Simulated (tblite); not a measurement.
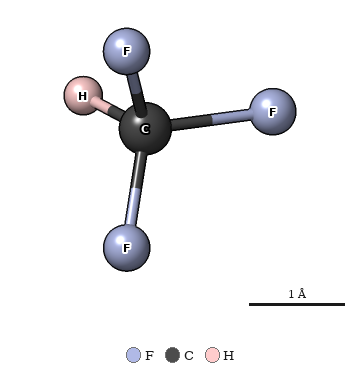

Fig. 1: The structure as given in the input (ball-and-stick view, seen at a tilt).

## CHF3: geometry relaxation

- system: CHF3 (Methane, trifluoro-)
- method: GFN2-xTB geometry optimisation, gas phase (tblite 0.8.0)

### Input
```
{"job": {"xc": "GFN2-xTB", "basis": "xTB", "kind": "relax"}, "charge": 0, "multiplicity": 1}
F      1.291900    -0.541700    -0.127700
C     -0.016900     0.056800    -0.058000
F     -0.878200    -0.616700    -0.804800
F     -0.460900     0.037600     1.243200
H      0.098500     1.075400    -0.321400
```

The first line tells a small driver script what to run in tblite; the rest is the geometry in Å.

Run as:
```bash
OMP_NUM_THREADS=1 python <driver script> task.json out
```

### Output
```
step      E/eV     max force
  0    -458.12581    2.846
  1    -458.31994    1.644
  2    -458.37758    1.117
  3    -458.39438    0.491
  4    -458.40648    0.278
  5    -458.40827    0.147
  6    -458.40917    0.064
  7    -458.40938    0.072
  8    -458.40964    0.055
  9    -458.40971    0.021
 10    -458.40972    0.003
```

### Trajectory as extended XYZ (Å, eV, eV/Å), 11 frames, from step=0 to step=10
```
5
Properties=species:S:1:pos:R:3:forces:R:3 step=0 energy=-458.12581
F     1.2919   -0.5417   -0.1277   -2.7110   0.8290   0.2490
C    -0.0169    0.0568   -0.0580    1.1170  -1.8790   1.5020
F    -0.8782   -0.6167   -0.8048    0.7570   0.2380   0.3900
F    -0.4609    0.0376    1.2432    0.7390  -0.4020  -1.4600
H     0.0985    1.0754   -0.3214    0.0980   1.2140  -0.6820
5
Properties=species:S:1:pos:R:3:forces:R:3 step=1 energy=-458.31994
F     1.2532   -0.5299   -0.1242   -1.6060   0.2070   0.2850
C    -0.0009    0.0300   -0.0365    0.8600   0.5270   0.1680
F    -0.8674   -0.6133   -0.7992    0.3980  -0.1260   0.1280
F    -0.4503    0.0319    1.2223    0.3960  -0.5160  -0.2950
H     0.0999    1.0927   -0.3311   -0.0490  -0.0910  -0.2850
5
Properties=species:S:1:pos:R:3:forces:R:3 step=2 energy=-458.37758
F     1.2103   -0.5225   -0.1174    0.0640  -0.4320   0.1850
C     0.0208    0.0336   -0.0274   -0.4530   0.9290  -0.4230
F    -0.8564   -0.6150   -0.7951    0.2920  -0.0650   0.0560
F    -0.4394    0.0199    1.2108    0.1540  -0.3740   0.3810
H     0.0993    1.0955   -0.3395   -0.0580  -0.0570  -0.2000
5
Properties=species:S:1:pos:R:3:forces:R:3 step=3 energy=-458.39438
F     1.2068   -0.5271   -0.1145   -0.0430  -0.2570   0.1520
C     0.0167    0.0439   -0.0311   -0.2480   0.3980  -0.1460
F    -0.8513   -0.6156   -0.7938    0.1850  -0.0280  -0.0070
F    -0.4362    0.0141    1.2139    0.1560  -0.2520   0.2150
H     0.0986    1.0962   -0.3432   -0.0500   0.1390  -0.2150
5
Properties=species:S:1:pos:R:3:forces:R:3 step=4 energy=-458.40648
F     1.1955   -0.5350   -0.1074    0.0360  -0.0670   0.0760
C     0.0114    0.0584   -0.0340   -0.0470  -0.1450   0.1200
F    -0.8413   -0.6167   -0.7926   -0.0260   0.0200  -0.1050
F    -0.4278    0.0019    1.2186    0.0860  -0.0390   0.0580
H     0.0968    1.1028   -0.3533   -0.0490   0.2300  -0.1490
5
Properties=species:S:1:pos:R:3:forces:R:3 step=5 energy=-458.40827
F     1.1941   -0.5375   -0.1050    0.0110  -0.0140   0.0570
C     0.0098    0.0596   -0.0331    0.0260  -0.1210   0.0800
F    -0.8400   -0.6167   -0.7940   -0.0410   0.0370  -0.0820
F    -0.4251   -0.0009    1.2206    0.0570  -0.0050   0.0260
H     0.0957    1.1069   -0.3572   -0.0530   0.1030  -0.0820
5
Properties=species:S:1:pos:R:3:forces:R:3 step=6 energy=-458.40917
F     1.1933   -0.5394   -0.1024    0.0090   0.0040   0.0370
C     0.0096    0.0591   -0.0317    0.0330  -0.0250   0.0030
F    -0.8399   -0.6159   -0.7963   -0.0210   0.0500  -0.0330
F    -0.4224   -0.0028    1.2224    0.0290   0.0100   0.0050
H     0.0939    1.1103   -0.3608   -0.0500  -0.0380  -0.0130
5
Properties=species:S:1:pos:R:3:forces:R:3 step=7 energy=-458.40938
F     1.1936   -0.5397   -0.1012    0.0080   0.0020   0.0270
C     0.0099    0.0585   -0.0313    0.0190   0.0060  -0.0140
F    -0.8403   -0.6149   -0.7973   -0.0080   0.0450  -0.0140
F    -0.4214   -0.0029    1.2229    0.0210   0.0070  -0.0010
H     0.0927    1.1104   -0.3618   -0.0400  -0.0600   0.0010
5
Properties=species:S:1:pos:R:3:forces:R:3 step=8 energy=-458.40964
F     1.1942   -0.5402   -0.0991    0.0050  -0.0020   0.0070
C     0.0107    0.0577   -0.0311   -0.0030   0.0300  -0.0200
F    -0.8410   -0.6125   -0.7991    0.0090   0.0220   0.0090
F    -0.4195   -0.0030    1.2236    0.0050   0.0010  -0.0060
H     0.0901    1.1093   -0.3630   -0.0160  -0.0510   0.0110
5
Properties=species:S:1:pos:R:3:forces:R:3 step=9 energy=-458.40971
F     1.1945   -0.5403   -0.0983    0.0020  -0.0020  -0.0010
C     0.0110    0.0576   -0.0312   -0.0040   0.0160  -0.0080
F    -0.8411   -0.6113   -0.7995    0.0070   0.0060   0.0080
F    -0.4189   -0.0029    1.2236   -0.0010  -0.0010  -0.0040
H     0.0890    1.1082   -0.3633   -0.0040  -0.0200   0.0050
5
Properties=species:S:1:pos:R:3:forces:R:3 step=10 energy=-458.40972
F     1.1945   -0.5403   -0.0982    0.0000  -0.0010  -0.0020
C     0.0110    0.0578   -0.0314    0.0000   0.0020   0.0000
F    -0.8410   -0.6110   -0.7994    0.0020   0.0010   0.0020
F    -0.4188   -0.0028    1.2235   -0.0020   0.0000   0.0000
H     0.0889    1.1077   -0.3632   -0.0010  -0.0020   0.0000
```

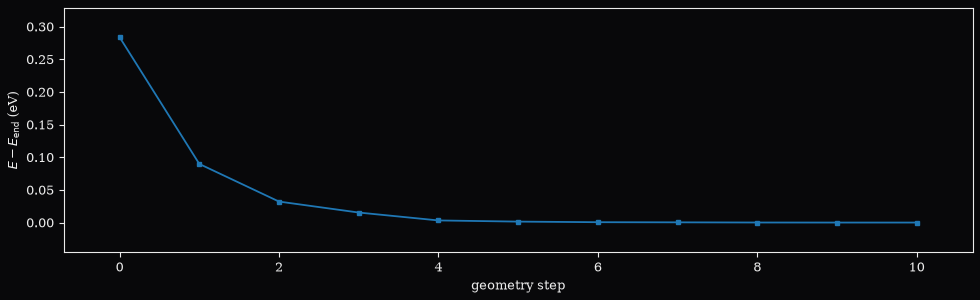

Fig. 2: Progress of the relaxation, step by step (steps are counted from 0).

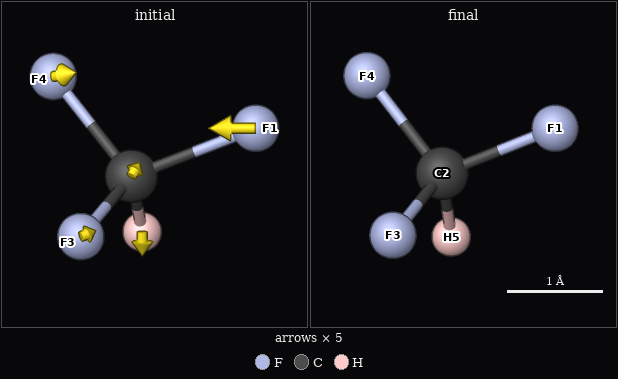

Fig. 3: Before (left) and after (right) the relaxation, at one scale (ball-and-stick view, seen at a tilt). The yellow arrows give the displacements, magnified 5 times. After 10 geometry steps the energy has fallen by 0.284 eV. Largest force component: 2.7 eV/Å at the start, 0.002 eV/Å at the end. The atom that moves furthest after the best rigid fit is F1 (0.10 Å). By element the largest moves are F 0.10 Å, H 0.05 Å, C 0.04 Å. Distances before and after: F1–C2 1.441 → 1.328 Å, C2–F4 1.375 → 1.328 Å, C2–H5 1.058 → 1.104 Å. Among the angles that change: F3–C2–H5 114.8° → 110.5°, F1–C2–H5 106.8° → 110.5°, F1–C2–F3 110.6° → 108.4°. (Atoms are counted from 1 in the order of the input.)

### Key numbers

| quantity | value |
| --- | --- |
| outcome | converged |
| total energy | −458.4097 eV |
| hardware | 1 CPU thread, shared host |
| peak memory | 0.18 GiB |

Time and hardware: the GFN2-xTB geometry optimisation behind this (5 atoms in its input) needed 0.06 s (wall time) on one thread of AMD EPYC 7B13. The machine was shared with other jobs.
